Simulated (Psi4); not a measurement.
C$_{3}$H$_{3}$F$_{3}$: single-point calculation

System: C$_{3}$H$_{3}$F$_{3}$, SMILES FC=C(F)CF.
Method: wB97X-D/def2-SVP, RKS (Psi4 1.11).

The geometry comes from this level: PBE0-D4/def2-TZVP.

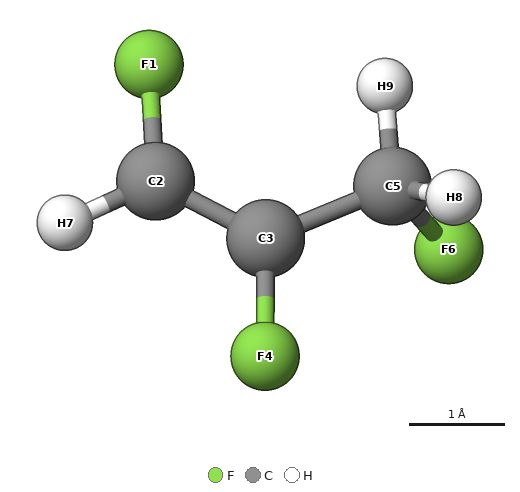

**Figure 1.** The structure (ball-and-stick view, seen at a tilt; atoms are numbered from 1 in the order of the input).

The input (run.py)
```python
import psi4

psi4.set_memory('1600 MB')
psi4.set_num_threads(1)
psi4.set_output_file('run.log', False)

m = psi4.geometry("""
0 1
F     -1.763900    -1.116100     0.099900
C     -0.618800    -1.106900    -0.581600
C      0.313600    -0.196800    -0.346900
F      1.436400    -0.242200    -1.077100
C      0.268300     0.880400     0.664000
F      0.191400     2.119100     0.055000
H     -0.529300    -1.894100    -1.319400
H      1.180500     0.864700     1.268600
H     -0.604000     0.749500     1.306400
symmetry c1
""")

psi4.set_options({
    'basis': 'def2-SVP',
    'reference': 'rks',
    'scf_type': 'df',
    'scf_initial_accelerator': 'none',
})

E = psi4.energy('wb97x-d')
print('E =', round(E, 9))
```

Command:
```bash
python run.py
```

Output
```
h
    h
    h

    -----------------------------------------------------------------------

    Memory:     1.5 GiB
    Threads:    1
                ecpint, einsums, f̶o̶r̶t̶e̶, gauxc, gcp, g̶d̶m̶a̶, geometric, g̶p̶u̶_̶d̶f̶c̶c̶,
                i̶n̶t̶e̶g̶r̶a̶t̶o̶r̶x̶x̶, i̶p̶i̶, libefp, m̶d̶i̶, m̶p̶2̶d̶, m̶r̶c̶c̶, ooo,
                o̶p̶e̶n̶f̶e̶r̶m̶i̶o̶n̶p̶s̶i̶4̶, pcmsolver, p̶s̶i̶4̶f̶o̶c̶k̶c̶i̶, p̶s̶i̶x̶a̶s̶,
                p̶y̶e̶i̶n̶s̶u̶m̶s̶, r̶e̶s̶p̶, s̶i̶m̶i̶n̶t̶, s̶n̶s̶m̶p̶2̶,
                v̶2̶r̶d̶m̶_̶c̶a̶s̶s̶c̶f̶

   => Loading Basis Set <=

    Name: DEF2-SVP
    Role: ORBITAL
    Keyword: BASIS

   => WB97X-D: Empirical Dispersion <=

    Chai and Head-Gordon Dispersion Correction

        s6 =       1.000000

         ---------------------------------------------------------
                                   SCF
                              RKS Reference
                        1 Threads,   1525 MiB Core
         ---------------------------------------------------------

  ==> Geometry <==

    Molecular point group: c1
    Full point group: C1

    Geometry (in Angstrom), charge = 0, multiplicity = 1:

       Center              X                  Y                   Z               Mass
    ------------   -----------------  -----------------  -----------------  -----------------
         F           -1.732854861840    -1.210792975008     0.302245016183    18.998403162730
         C           -0.587754861840    -1.201592975008    -0.379254983817    12.000000000000
         C            0.344645138160    -0.291492975008    -0.144554983817    12.000000000000
         F            1.467445138160    -0.336892975008    -0.874754983817    18.998403162730
         C            0.299345138160     0.785707024992     0.866345016183    12.000000000000
         F            0.222445138160     2.024407024992     0.257345016183    18.998403162730
         H           -0.498254861840    -1.988792975008    -1.117054983817     1.007825032230
         H            1.211545138160     0.770007024992     1.470945016183     1.007825032230
         H           -0.572954861840     0.654807024992     1.508745016183     1.007825032230

  Running in c1 symmetry.

  Rotational constants: A =      0.16194  B =      0.09020  C =      0.06244 [cm^-1]
  Rotational constants: A =   4854.98327  B =   2704.08731  C =   1871.83605 [MHz]
  Nuclear repulsion =  237.256521874472782

  Charge       = 0
  Multiplicity = 1
  Electrons    = 48
  Nalpha       = 24
  Nbeta        = 24

  ==> Algorithm <==

  SCF Algorithm Type is DF.
  DIIS enabled.
  MOM disabled.
  Fractional occupation disabled.
  Guess Type is SAD.
  Energy threshold   = 1.00e-06
  Density threshold  = 1.00e-06
  Integral threshold = 1.00e-12

  ==> Primary Basis <==

  Basis Set: DEF2-SVP
    Blend: DEF2-SVP
    Number of shells: 45
    Number of basis functions: 99
    Number of Cartesian functions: 105
    Spherical Harmonics?: true
    Max angular momentum: 2

  ==> DFT Potential <==

   => LibXC <=

    Version 7.1.2

   => Composite Functional: WB97X-D <=

    wB97X-D Hyb-GGA Exchange-Correlation Functional

    Deriv               =              1
    GGA                 =           TRUE
    Meta                =          FALSE

    Exchange Hybrid     =           TRUE
    MP2 Hybrid          =          FALSE

   => Exchange-Correlation Functionals <=

    1.0000   wB97X-D range-separated functional

   => Exact (HF) Exchange <=

    0.7780            HF,LR [omega = 0.2000]
    0.2220               HF

   => LibXC Density Thresholds  <==

    XC_HYB_GGA_XC_WB97X_D:  1.00E-14

   => Molecular Quadrature <=

    Radial Scheme          =       TREUTLER
    Pruning Scheme         =           NONE
    Nuclear Scheme         =       TREUTLER

    Blocking Scheme        =         OCTREE
    BS radius alpha        =              1
    Pruning alpha          =              1
    Radial Points          =             75
    Spherical Points       =            302
    Total Points           =         193287
    Total Blocks           =           1490
    Max Points             =            256
    Max Functions          =             97
    Weights Tolerance      =       1.00E-15

   => Loading Basis Set <=

    Name: (DEF2-SVP AUX)
    Role: JKFIT
    Keyword: DF_BASIS_SCF

  ==> Integral Setup <==

  DFHelper Memory: AOs need 0.111 GiB; user supplied 0.694 GiB.
  SCF_SUBTYPE=INCORE selected. In-core MEM_DF algorithm will be used.
  Using in-core AOs.

  ==> MemDFJK: Density-Fitted J/K Matrices <==

    J tasked:                   Yes
    K tasked:                   Yes
    wK tasked:                  Yes
    Omega:                2.000E-01
    Memory [MiB]:               710
    Algorithm:                 Core
    Schwarz Cutoff:           1E-12
    Mask sparsity (%):       3.9588
    Fitting Condition:        1E-10

   => Auxiliary Basis Set <=

  Basis Set: (DEF2-SVP AUX)
    Blend: DEF2-UNIVERSAL-JKFIT
    Number of shells: 168
    Number of basis functions: 510
    Number of Cartesian functions: 606
    Spherical Harmonics?: true
    Max angular momentum: 4

  Cached 100.0% of DFT collocation blocks in 0.424 [GiB].

  Minimum eigenvalue in the overlap matrix is 2.0508693422E-03.
  Reciprocal condition number of the overlap matrix is 3.9460709158E-04.
    Using symmetric orthogonalization.

  ==> Pre-Iterations <==

  SCF Guess: Superposition of Atomic Densities via on-the-fly atomic UHF (no occupation information).

   -------------------------
    Irrep   Nso     Nmo
   -------------------------
     A         99      99
   -------------------------
    Total      99      99
   -------------------------

  ==> Iterations <==

                           Total Energy        Delta E     RMS |[F,P]|

   @DF-RKS iter SAD:  -414.61738900982067   -4.14617e+02   0.00000e+00
   @DF-RKS iter   1:  -415.09337764113087   -4.75989e-01   3.97959e-03 DIIS
   @DF-RKS iter   2:  -415.14006813840115   -4.66905e-02   2.55760e-03 DIIS
   @DF-RKS iter   3:  -415.15936845250326   -1.93003e-02   6.24808e-04 DIIS
   @DF-RKS iter   4:  -415.16061041782467   -1.24197e-03   1.46143e-04 DIIS
   @DF-RKS iter   5:  -415.16070860330655   -9.81855e-05   3.79800e-05 DIIS
   @DF-RKS iter   6:  -415.16071521660399   -6.61330e-06   1.14048e-05 DIIS
   @DF-RKS iter   7:  -415.16071576992567   -5.53322e-07   3.09602e-06 DIIS
   @DF-RKS iter   8:  -415.16071582646845   -5.65428e-08   7.97149e-07 DIIS
  Energy and wave function converged.

  ==> Post-Iterations <==

   Electrons on quadrature grid:
      Ntotal   =   47.9999957192 ; deviation = -4.281e-06

    Orbital Energies [Eh]
    ---------------------

    Doubly Occupied:

       1A    -24.846998     2A    -24.837690     3A    -24.800980
       4A    -10.397211     5A    -10.393864     6A    -10.391511
       7A     -1.334939     8A     -1.325318     9A     -1.281037
      10A     -0.906048    11A     -0.814894    12A     -0.704885
      13A     -0.659971    14A     -0.645752    15A     -0.608637
      16A     -0.589956    17A     -0.577421    18A     -0.573632
      19A     -0.551627    20A     -0.517276    21A     -0.494047
      22A     -0.441550    23A     -0.438036    24A     -0.350551

    Virtual:

      25A      0.063693    26A      0.148106    27A      0.166314
      28A      0.185614    29A      0.202533    30A      0.240460
      31A      0.285202    32A      0.337968    33A      0.436075
      34A      0.473199    35A      0.527301    36A      0.537752
      37A      0.581262    38A      0.583004    39A      0.606227
      40A      0.665937    41A      0.691082    42A      0.715590
      43A      0.720367    44A      0.728859    45A      0.748448
      46A      0.859108    47A      0.874577    48A      0.922278
      49A      1.183067    50A      1.198976    51A      1.226645
      52A      1.253783    53A      1.277381    54A      1.314692
      55A      1.385998    56A      1.420417    57A      1.450919
      58A      1.484927    59A      1.519717    60A      1.541715
      61A      1.651887    62A      1.682878    63A      1.749049
      64A      1.782093    65A      1.806670    66A      1.818613
      67A      1.852264    68A      1.898782    69A      1.944327
      70A      1.950889    71A      2.003610    72A      2.024600
      73A      2.075153    74A      2.163106    75A      2.206867
      76A      2.270803    77A      2.352971    78A      2.389201
      79A      2.507712    80A      2.634023    81A      2.727362
      82A      2.850246    83A      2.905872    84A      2.991791
      85A      3.138779    86A      3.157131    87A      3.175295
      88A      3.179306    89A      3.212201    90A      3.234724
      91A      3.375432    92A      3.395902    93A      3.452479
      94A      3.458955    95A      3.567571    96A      3.581389
      97A      3.849554    98A      3.898272    99A      3.980380

    Final Occupation by Irrep:
              A
    DOCC [    24 ]
    NA   [    24 ]
    NB   [    24 ]

  @DF-RKS Final Energy:  -415.16071582646845

   => Energetics <=

    Nuclear Repulsion Energy =            237.2565218744727815
    One-Electron Energy =               -1044.5515013740618997
    Two-Electron Energy =                 426.3208476946882683
    DFT Exchange-Correlation Energy =     -34.1839098553029999
    Empirical Dispersion Energy =          -0.0026741662646032
    VV10 Nonlocal Energy =                  0.0000000000000000
    Total Energy =                       -415.1607158264684472

Computation Completed

Properties will be evaluated at   0.000000,   0.000000,   0.000000 [a0]

Properties computed using the SCF density matrix

 Multipole Moments:

 ------------------------------------------------------------------------------------
     Multipole            Electronic (a.u.)      Nuclear  (a.u.)        Total (a.u.)
 ------------------------------------------------------------------------------------

 L = 1.  Multiply by 2.5417464519 to convert [e a0] to [Debye]
 Dipole X            :         -0.1733164            0.1720910           -0.0012255
 Dipole Y            :          0.3670989           -0.9784299           -0.6113310
 Dipole Z            :         -1.6915540            2.0434757            0.3519217
 Magnitude           :                                                    0.7053906

 ------------------------------------------------------------------------------------

	total time  =          5 seconds =       0.08 minutes
```

Standard output
```
E = -415.160715826
```

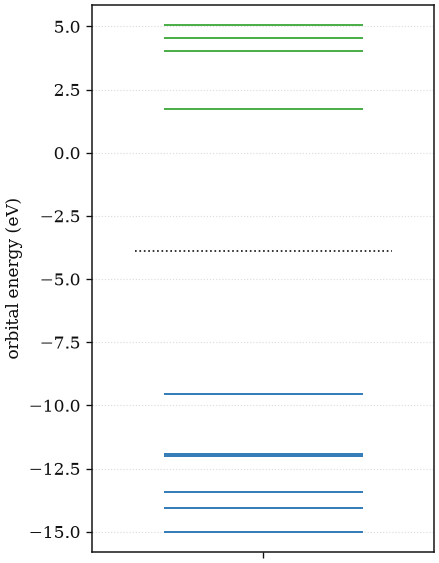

**Figure 2.** Orbital energies near the frontier; the dotted line parts filled from empty levels, and levels within 0.02 eV of each other stand side by side. Highest filled −9.54 eV, lowest empty 1.73 eV, 11.27 eV apart.

Results in brief

| quantity | value |
| --- | --- |
| outcome | converged |
| total energy | −415.160716 hartree |
| dispersion energy | −0.002674 hartree |
| basis functions | 99 |
| HOMO | −9.54 eV |
| LUMO | 1.73 eV |
| dipole moment | 1.79 D |
| hardware | 1 thread of AMD EPYC (Zen 5), 64 GiB of memory available, shared host |
| wall time | 6 s |
| peak memory | 0.74 GiB |
